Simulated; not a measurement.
Run report: CH7AsBOSb, nudged elastic band (part 2 of 2)

Continued. System: CH7AsBOSb. Method: RKS PBE0/def2-SVP. The run did not end well. One setting was made poor on purpose. It belongs to a series of runs on one base structure; here: band between the two ends.

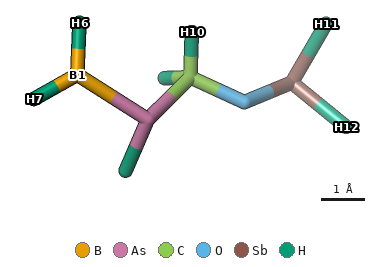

Fig. 1: The input geometry (stick view, seen at a tilt; atoms are numbered from 1 in the order of the input). Sticks mark near contacts.

## The last band as extended XYZ (Å, eV, eV/Å)
```
12
Properties=species:S:1:pos:R:3:forces:R:3 image=0 energy=-71229.29127
B    -0.7442    2.1780    1.7848    0.0000  -0.0015  -0.0012
As   -1.1254    0.3415    1.1903    0.0022   0.0034  -0.0036
C     0.2110   -0.0324   -0.2235   -0.0006  -0.0090   0.0010
O     0.1185   -1.3786   -0.5590   -0.0010   0.0106   0.0007
Sb    1.0152   -2.0061   -2.2528    0.0013  -0.0021  -0.0032
H     0.4010    2.5412    1.9177   -0.0022  -0.0014   0.0004
H    -1.6474    2.8705    2.1868    0.0004  -0.0006   0.0012
H    -2.3818    0.5291    0.3633    0.0014   0.0001   0.0022
H     0.0300    0.6491   -1.0771   -0.0002   0.0000   0.0012
H     1.1889    0.2430    0.2206   -0.0012   0.0000  -0.0020
H     2.5392   -2.3803   -1.5296   -0.0014  -0.0001   0.0015
H     0.4719   -3.6103   -1.9874    0.0012   0.0007   0.0019
12
Properties=species:S:1:pos:R:3:forces:R:3 image=1 energy=-71229.23923
B    -0.7173    2.1498    1.7135    0.0066   0.0053   0.0098
As   -1.1644    0.2686    1.2541    0.0197   0.0183   0.0051
C     0.1516   -0.0760   -0.1828   -0.0026   0.0125  -0.0212
O    -0.0078   -1.3840   -0.6279   -0.0019   0.0166  -0.0338
Sb    1.1049   -1.9149   -2.2233    0.0091  -0.0254  -0.0220
H     0.3787    2.5933    1.4654    0.0722  -0.0180   0.0947
H    -1.4873    2.8161    2.3598   -0.0900   0.0207  -0.0828
H    -2.3951    0.5567    0.4094   -0.0435  -0.0112   0.0863
H     0.0254    0.6777   -0.9837    0.0161   0.0203  -0.0183
H     1.1376    0.1090    0.2925   -0.0049   0.0077  -0.0106
H     2.5088   -2.3206   -1.3026    0.0192  -0.0209  -0.0227
H     0.5418   -3.5309   -2.1403   -0.0001  -0.0258   0.0153
12
Properties=species:S:1:pos:R:3:forces:R:3 image=2 energy=-71229.09482
B    -0.7022    2.1212    1.6624   -0.0023  -0.0010   0.0067
As   -1.2079    0.1968    1.3031    0.0490   0.0081   0.0158
C     0.1089   -0.1138   -0.1464   -0.0007   0.0170  -0.0271
O    -0.0913   -1.3795   -0.6878    0.0025   0.0312  -0.0551
Sb    1.1772   -1.8444   -2.1849    0.0106  -0.0384  -0.0327
H     0.1735    2.6654    1.0320    0.1418  -0.0544   0.0400
H    -1.2060    2.7372    2.5674   -0.2088   0.0257  -0.0501
H    -2.3749    0.6150    0.4068   -0.0384   0.0409   0.1365
H     0.0278    0.6993   -0.8936    0.0179   0.0392  -0.0046
H     1.0972   -0.0045    0.3499   -0.0037   0.0131  -0.0149
H     2.4654   -2.2884   -1.1232    0.0305  -0.0383  -0.0448
H     0.6093   -3.4594   -2.2517    0.0017  -0.0431   0.0301
12
Properties=species:S:1:pos:R:3:forces:R:3 image=3 energy=-71228.92453
B    -0.7133    2.1201    1.6586   -0.0161  -0.0233  -0.0015
As   -1.2763    0.1769    1.2861    0.0364  -0.0306   0.0140
C     0.1047   -0.1180   -0.1290    0.0052   0.0272  -0.0137
O    -0.1072   -1.3649   -0.7084   -0.0034   0.0426  -0.0374
Sb    1.2248   -1.8370   -2.1504   -0.0044  -0.0266  -0.0171
H    -0.2472    2.8122    0.7839    0.0949  -0.0380  -0.0398
H    -0.7884    2.5925    2.7678   -0.1475  -0.0044  -0.0071
H    -2.3429    0.6628    0.2949   -0.0063   0.0505   0.0937
H     0.0618    0.7142   -0.8579    0.0138   0.0552   0.0240
H     1.0813   -0.0511    0.3963    0.0050   0.0209  -0.0107
H     2.4494   -2.3234   -1.0330    0.0270  -0.0379  -0.0439
H     0.6301   -3.4394   -2.2747   -0.0044  -0.0355   0.0395
12
Properties=species:S:1:pos:R:3:forces:R:3 image=4 energy=-71228.88809
B    -0.7091    2.1312    1.7062   -0.0319   0.0006  -0.0909
As   -1.2519    0.1841    1.2987   -0.0094  -0.0155   0.0007
C     0.1360   -0.0895   -0.1396    0.0152   0.0346   0.0209
O    -0.0535   -1.3669   -0.6526    0.0017   0.0238  -0.0020
Sb    1.1558   -1.8785   -2.1903   -0.0135  -0.0039   0.0027
H    -0.8141    3.0019    0.8734   -0.0446   0.0024   0.0010
H    -0.2740    2.4391    2.7908    0.0478  -0.0827  -0.0038
H    -2.3261    0.5988    0.2920    0.0061   0.0115  -0.0040
H     0.0242    0.7045   -0.9028    0.0216   0.0405   0.0482
H     1.1255    0.0372    0.3443    0.0136   0.0131   0.0119
H     2.4913   -2.3266   -1.1889    0.0034  -0.0173  -0.0228
H     0.5727   -3.4907   -2.1971   -0.0099  -0.0073   0.0381
12
Properties=species:S:1:pos:R:3:forces:R:3 image=5 energy=-71229.10871
B    -0.6947    2.1544    1.7239   -0.1135   0.0192  -0.0367
As   -1.1667    0.2499    1.2956   -0.0300   0.0227  -0.0335
C     0.1636   -0.0904   -0.1595    0.0183   0.0253   0.0190
O    -0.0053   -1.3924   -0.6083    0.0177   0.0002   0.0175
Sb    1.0809   -1.9083   -2.2339   -0.0148  -0.0093   0.0121
H    -1.4400    3.0519    1.4208   -0.1253   0.0385   0.1625
H     0.2819    2.4192    2.3807    0.1681  -0.0790  -0.1273
H    -2.3431    0.5219    0.3736   -0.0173   0.0090  -0.0628
H    -0.0147    0.6628   -0.9508    0.0618   0.0089   0.0183
H     1.1635    0.1015    0.2764    0.0287  -0.0003   0.0301
H     2.5096   -2.2936   -1.3422    0.0076  -0.0198  -0.0255
H     0.5418   -3.5322   -2.1423   -0.0014  -0.0153   0.0262
12
Properties=species:S:1:pos:R:3:forces:R:3 image=6 energy=-71229.29127
B    -0.7477    2.1800    1.7862    0.0024  -0.0008   0.0015
As   -1.1194    0.3431    1.1896   -0.0007  -0.0033  -0.0020
C     0.2153   -0.0298   -0.2257   -0.0020  -0.0145  -0.0032
O     0.1197   -1.3757   -0.5616    0.0005   0.0131   0.0027
Sb    1.0150   -2.0085   -2.2541    0.0014   0.0008   0.0001
H    -1.6549    2.8666    2.1889   -0.0008   0.0014   0.0008
H     0.3954    2.5479    1.9227   -0.0002   0.0003  -0.0020
H    -2.3780    0.5211    0.3644   -0.0010   0.0022   0.0010
H     0.0336    0.6523   -1.0788    0.0007   0.0008   0.0015
H     1.1943    0.2440    0.2170   -0.0007   0.0005  -0.0016
H     2.5374   -2.3859   -1.5292   -0.0013  -0.0004   0.0004
H     0.4663   -3.6102   -1.9854    0.0016   0.0000   0.0009
```

The run was set up as follows.

## The input
```yaml
crystal:
  periodic: [false, false, false]
  atoms:
    - { symbol: B, position_ang: [-0.744199, 2.177978, 1.784835] }
    - { symbol: As, position_ang: [-1.1254, 0.341513, 1.19025] }
    - { symbol: C, position_ang: [0.211019, -0.032409, -0.223486] }
    - { symbol: O, position_ang: [0.118528, -1.378557, -0.559039] }
    - { symbol: Sb, position_ang: [1.015181, -2.00608, -2.252819] }
    - { symbol: H, position_ang: [0.400955, 2.541172, 1.917749] }
    - { symbol: H, position_ang: [-1.647371, 2.870496, 2.186766] }
    - { symbol: H, position_ang: [-2.381843, 0.52906, 0.363329] }
    - { symbol: H, position_ang: [0.029977, 0.649131, -1.077145] }
    - { symbol: H, position_ang: [1.18895, 0.243028, 0.220571] }
    - { symbol: H, position_ang: [2.539213, -2.380266, -1.529641] }
    - { symbol: H, position_ang: [0.47189, -3.610264, -1.987369] }
basis:
  gaussian: { orbitals: def2-SVP }
hamiltonian:
  xc: pbe0
neb:
  order_check: false
  images: 5
  f_tol: 0.03
  max_iterations: 41
  max_displacement: 0.5
  optimiser: fire
  final_atoms:
    - { symbol: B, position_ang: [-0.74768926, 2.17999177, 1.78616641] }
    - { symbol: As, position_ang: [-1.11937732, 0.34311112, 1.18956615] }
    - { symbol: C, position_ang: [0.21528935, -0.0297665, -0.22566062] }
    - { symbol: O, position_ang: [0.11968862, -1.37572293, -0.56157113] }
    - { symbol: Sb, position_ang: [1.01500608, -2.00851432, -2.25413488] }
    - { symbol: H, position_ang: [-1.65494261, 2.86657427, 2.18886023] }
    - { symbol: H, position_ang: [0.39539767, 2.54794171, 1.92272241] }
    - { symbol: H, position_ang: [-2.37799823, 0.52113595, 0.36436004] }
    - { symbol: H, position_ang: [0.03355238, 0.65225247, -1.07875009] }
    - { symbol: H, position_ang: [1.19429378, 0.24397885, 0.21696115] }
    - { symbol: H, position_ang: [2.53739972, -2.38594163, -1.52916018] }
    - { symbol: H, position_ang: [0.46627982, -3.61023876, -1.98535848] }
  initial_path:
    images:
      - { positions_ang: [[-0.744199, 2.177978, 1.784835], [-1.1254, 0.341513, 1.19025], [0.211019, -0.032409, -0.223486], [0.118528, -1.378557, -0.559039], [1.015181, -2.00608, -2.252819], [0.400955, 2.541172, 1.917749], [-1.647371, 2.870496, 2.186766], [-2.381843, 0.52906, 0.363329], [0.029977, 0.649131, -1.077145], [1.18895, 0.243028, 0.220571], [2.539213, -2.380266, -1.529641], [0.47189, -3.610264, -1.987369]] }
      - { positions_ang: [[-0.69961822, 2.14486714, 1.71996402], [-1.16381301, 0.28863069, 1.24058568], [0.15379549, -0.06956608, -0.18660123], [0.03955793, -1.38448081, -0.59113272], [1.07295781, -1.9065235, -2.21804135], [0.26602117, 2.58913066, 1.55179628], [-1.41479418, 2.81176343, 2.32435742], [-2.3649364, 0.54586084, 0.35384398], [0.01079699, 0.65456266, -0.99137224], [1.15510357, 0.11821239, 0.27145871], [2.48746952, -2.32338908, -1.33341597], [0.53435933, -3.52426634, -2.10744159]] }
      - { positions_ang: [[-0.65503744, 2.11175627, 1.65509304], [-1.20222602, 0.23574838, 1.29092137], [0.09657198, -0.10672315, -0.14971646], [-0.03941214, -1.39040461, -0.62322645], [1.13073462, -1.806967, -2.18326369], [0.13108733, 2.63708932, 1.18584356], [-1.18221735, 2.75303086, 2.46194884], [-2.34802979, 0.56266168, 0.34435895], [-0.00838302, 0.65999432, -0.90559948], [1.12125714, -0.00660322, 0.32234643], [2.43572604, -2.26651217, -1.13719093], [0.59682866, -3.43826868, -2.22751418]] }
      - { positions_ang: [[-0.61045666, 2.07864541, 1.59022206], [-1.24063903, 0.18286606, 1.34125705], [0.03934848, -0.14388023, -0.11283168], [-0.11838222, -1.39632842, -0.65532017], [1.18851143, -1.7074105, -2.14848604], [-0.0038465, 2.68504799, 0.81989083], [-0.94964053, 2.69429828, 2.59954026], [-2.33112319, 0.57946252, 0.33487393], [-0.02756303, 0.66542598, -0.81982672], [1.08741071, -0.13141883, 0.37323414], [2.38398256, -2.20963525, -0.9409659], [0.65929799, -3.35227102, -2.34758677]] }
      - { positions_ang: [[-0.65620086, 2.11242753, 1.65553684], [-1.20021846, 0.23628108, 1.29069342], [0.09799543, -0.10584232, -0.15044133], [-0.03902527, -1.38945993, -0.62407049], [1.13067631, -1.80777844, -2.18370232], [-0.55421187, 2.74555675, 1.27621397], [-0.50129446, 2.64551276, 2.37393431], [-2.3467482, 0.56002033, 0.34470263], [-0.00719123, 0.66103481, -0.90613451], [1.1230384, -0.00628627, 0.32114315], [2.43512161, -2.26840404, -1.13703066], [0.5949586, -3.43826027, -2.22684401]] }
      - { positions_ang: [[-0.70194506, 2.14620965, 1.72085163], [-1.15979789, 0.2896961, 1.24012978], [0.15664239, -0.06780441, -0.18805098], [0.04033167, -1.38259143, -0.59282081], [1.0728412, -1.90814638, -2.2189186], [-1.10457724, 2.80606551, 1.7325371], [-0.05294839, 2.59672723, 2.14832836], [-2.36237322, 0.54057814, 0.35453133], [0.01318057, 0.65664364, -0.9924423], [1.15866609, 0.11884629, 0.26905215], [2.48626066, -2.32717284, -1.33309542], [0.53061921, -3.52424951, -2.10610124]] }
      - { positions_ang: [[-0.74768926, 2.17999177, 1.78616641], [-1.11937732, 0.34311112, 1.18956615], [0.21528935, -0.0297665, -0.22566062], [0.11968862, -1.37572293, -0.56157113], [1.01500608, -2.00851432, -2.25413488], [-1.65494261, 2.86657427, 2.18886023], [0.39539767, 2.54794171, 1.92272241], [-2.37799823, 0.52113595, 0.36436004], [0.03355238, 0.65225247, -1.07875009], [1.19429378, 0.24397885, 0.21696115], [2.53739972, -2.38594163, -1.52916018], [0.46627982, -3.61023876, -1.98535848]] }
```

Launch command:
```bash
dft run input.yaml --threads 2 --pin off --max-ram 3072MiB --backend cpu --events-out ev --progress --plain --runs-dir out
```

## Outcome

| quantity | value |
| --- | --- |
| outcome | not converged |
| highest image above the start (band not converged) | 0.403 eV |
| highest image above the end | 0.403 eV |
| hardware | 2 threads of Arm Neoverse V1, 24 GiB of memory available, shared host |
| wall time | 21 min (CPU time 41 min) |
| peak memory | 0.46 GiB |

## Diagnosis

The run did not converge: “NEB band did not converge after 41 iterations: max|band force component| = 1.09e-1 eV/Å (threshold 3.0e-2); raise `neb.max_iterations` in a new run, which can start from the last band evaluated (`neb.initial_path`, with `crystal.atoms` and `neb.final_atoms` set to its first and last images), add images, or start from endpoints closer to local minima …” Its last values aren't those of a finished run. A deliberately poor setting: step length.
